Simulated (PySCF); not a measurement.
**CSe (SMILES [C][Se]) at 5 levels**

Aim: a comparison of 5 runs (PBE/STO-6G, PBE0/STO-6G, QCISD(T)/STO-6G, CCSD(T)/STO-6G, FCI/STO-6G) of CSe. Input form: a Python script.

The results are computed with PySCF 2.14.0.

13 further runs of the same task are left out: 7 that didn't finish, 6 set aside as unsound or not needed.

### Step 1. The structure to begin with

CSe: 2 atoms, total charge 0, spin state singlet. SMILES: `[C][Se]`. The C1–Se2 distance was set to 2.481 Å, away from the relaxed value.

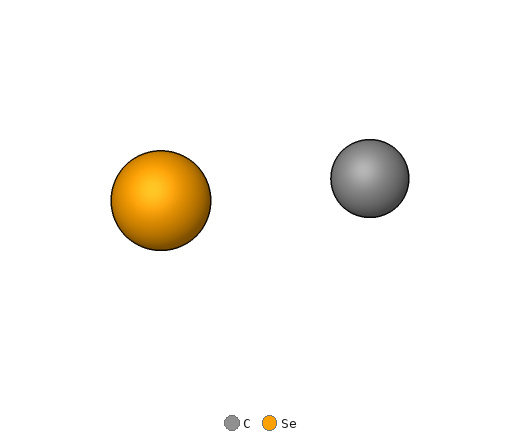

Viewed from a chosen angle; carbon grey, selenium orange.

### Step 2. A single-point energy at PBE/STO-6G (run 1)

Input file start.xyz:

```xyz
2

C      0.000000     0.000000    -0.827140
Se     0.000000     0.000000     1.654260
```

Input file run.py:

```python
from pyscf import gto, dft

mol = gto.Mole()
mol.atom = 'start.xyz'
mol.basis = 'sto-6g'
mol.verbose = 3
mol.charge = 0
mol.max_memory = 1860
mol.build()

ks = dft.RKS(mol, xc='pbe')
ks.conv_tol = 1e-10
ks.grids.level = 5
ks.kernel()
if not ks.converged:
    ks = ks.newton().run(ks.mo_coeff, ks.mo_occ)

e_tot = ks.e_tot
print('E(%s) = %.9f' % ('PBE', e_tot))
```

Command:

```
$ OMP_NUM_THREADS=1 python run.py
```

The program printed:

```text
SCF not converged.
SCF energy = -2426.34118575521
converged SCF energy = -2426.34118575975
E(PBE) = -2426.341185760
```

It took 6.3 s on 1 thread of Arm Neoverse V1, shared host; peak memory 0.2 GiB.

### Step 3. A single-point energy at PBE0/STO-6G (run 2)

Input file calc.py:

```python
from pyscf import gto, dft

molecule = gto.M(
    atom=[
    ('C', (0.000000, 0.000000, -0.827140)),
    ('Se', (0.000000, 0.000000, 1.654260)),
],
    verbose=3,
    max_memory=1860,
    basis='sto-6g',
)

ks = dft.RKS(molecule)
ks.xc = 'pbe0'
ks.conv_tol = 1e-10
ks.grids.level = 5
ks.kernel()
if not ks.converged:
    ks = ks.newton().run(ks.mo_coeff, ks.mo_occ)

energy = ks.e_tot
print('E = %.10f Eh' % energy)
```

Command:

```
$ OMP_NUM_THREADS=1 python calc.py
```

The program printed:

```text
converged SCF energy = -2426.48878610207
E = -2426.4887861021 Eh
```

It took 3.6 s on 1 thread of Arm Neoverse V1, shared host; peak memory 0.19 GiB.

Runs 3 to 4 aren't shown in full; the table further down has their settings and results.

### Step 4. A single-point energy at FCI/STO-6G (run 5)

Input file calc.py:

```python
from pyscf import gto, scf, mcscf
from pyscf import fci

mol = gto.Mole()
mol.atom = '''
C      0.000000     0.000000    -1.563068
Se     0.000000     0.000000     3.126098
'''
mol.spin = 0
mol.max_memory = 1860
mol.unit = 'bohr'
mol.basis = 'sto-6g'
mol.charge = 0
mol.verbose = 3
mol.build()

mf = scf.RHF(mol)
mf.conv_tol = 1e-10
mf.kernel()
if not mf.converged:
    mf = mf.newton().run(mf.mo_coeff, mf.mo_occ)

cas = mcscf.CASCI(mf, mf.mo_coeff.shape[-1] - 10, (mol.nelec[0] - 10, mol.nelec[1] - 10))  # full CI above the frozen core
cas.fcisolver = fci.direct_spin0.FCI(mol)  # even spin states alone
cas.kernel()
print('<S^2> = %.4f' % cas.fcisolver.spin_square(cas.ci, cas.ncas, cas.nelecas)[0])
energy = cas.e_tot
print('E = %.10f Eh' % energy)
```

Command:

```
$ OMP_NUM_THREADS=1 python calc.py
```

The program printed:

```text
converged SCF energy = -2425.11428622558
CASCI E = -2425.32123428671  E(CI) = -147.516177612152  S^2 = 0.0000000
<S^2> = 0.0000
E = -2425.3212342867 Eh
```

Wall time 6 s (1 thread of Arm Neoverse V1, shared host); peak memory 0.13 GiB.

### Step 5. All runs side by side

```
run            level  integration grid  frozen core orbitals   energy (Eh)  dipole moment (D) of the reference  HOMO energy (eV)  LUMO energy (eV)  wall time
  1       PBE/STO-6G                 5                     –  -2426.341186                                0.96             -3.27             -1.98      6.3 s
  2      PBE0/STO-6G                 5                     –  -2426.488786                                1.49             -4.07             -1.27      3.6 s
  3  QCISD(T)/STO-6G                 –                    10  -2425.146719                                2.97             -5.80              3.71      1.3 s
  4   CCSD(T)/STO-6G                 –                    10  -2425.155196                                2.97             -5.80              3.71      1.4 s
  5       FCI/STO-6G                 –                    10  -2425.321234                                2.97             -5.80              3.71        6 s
```

### Step 6. Outcome

| quantity | value |
| --- | --- |
| run 5: total energy | -2425.32123 Eh |
| run 5: dipole moment (Hartree–Fock density) | 2.97 D |
| run 5: HOMO energy (Hartree–Fock orbitals) | -5.80 eV |
| run 5: LUMO energy (Hartree–Fock orbitals) | 3.71 eV |
| run 5: HOMO–LUMO gap (Hartree–Fock orbitals) | 9.52 eV |
| run 5: correlation energy (10 core orbitals frozen) | -206.9 mEh |

Against full CI in this basis: QCISD(T) +174.5 mEh; CCSD(T) +166.0 mEh. Totals of different functionals can't be ranked against each other. In runs 3, 4 the T1 diagnostic is large, so a single reference may not serve. In runs 1, 2, 3, 4, 5 the basis is minimal, so the values are rough. All runs together took 19 s, the longest 6.3 s.
